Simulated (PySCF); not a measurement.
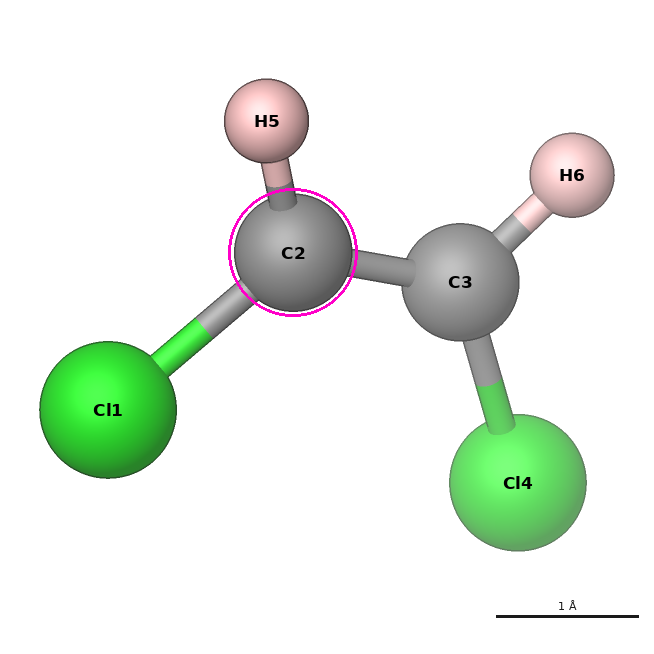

Orthographic view. Depth is shown by fading: the farther an atom, the more it takes the colour of the background. Computed geometry: PBE0-D3(BJ)/def2-SVP optimisation. No frequency run is at hand to confirm it as a minimum.

### Which atoms are bonded to the circled atom?

The circled atom is C2; it is bonded to Cl1, C3, H5.

### Which atom is farthest from the viewer?

Cl4, 1.1 Å behind the mean position.

### Which atom is nearest the viewer?

H5, 0.9 Å in front of the mean position.

Time and hardware: the PBE0-D3(BJ)/def2-SVP geometry optimisation behind this (6 atoms in its input) took 15 s (wall time) on one thread of Arm Neoverse V1, with a peak memory of 0.31 GiB. The host was shared, so the time is rough.
